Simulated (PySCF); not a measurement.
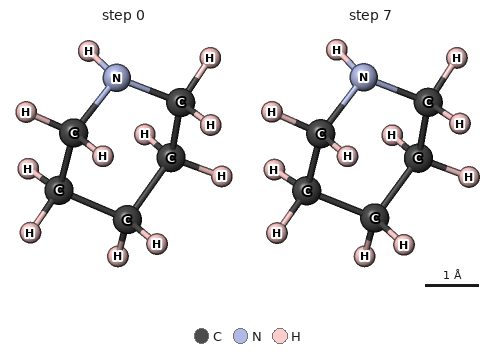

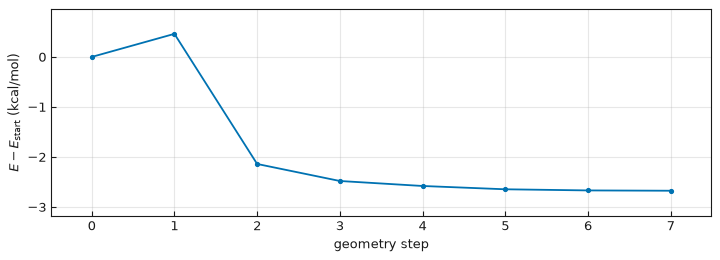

First and last geometry of a relaxation of C5H11N, with the history of the run. Style: ball-and-stick. Shown at a tilt.

The start comes from GFN2-xTB. Its atoms were then displaced at random by about 0.01 Å.

The calculation used PySCF 2.14.0, density-fitted response routines, PBE0-D3(BJ)/def2-TZVP geometry optimisation, gas phase. 

Read the history and describe the run.

It converged. The energy falls by 2.67 kcal/mol in 7 geometry steps. The largest move after the best rigid fit is that of an H atom, 0.060 Å. Largest moves by element: H 0.060 Å, N 0.052 Å, C 0.033 Å. Some distances before and after: C–N 1.417 → 1.453 Å, C–C 1.557 → 1.523 Å, C–H 1.064 → 1.093 Å, C–H 1.083 → 1.097 Å. Among the angles between lasting bonds that change: H–C–H 110.0° → 106.6°, C–C–N 111.0° → 114.1°, C–N–H 112.4° → 109.5°.

The PBE0-D3(BJ)/def2-TZVP geometry optimisation behind this (17 atoms in its input) took 4.1 min of wall time on one thread of Arm Neoverse V1, with a peak memory of 1.2 GiB. The host was shared, so the time is rough.
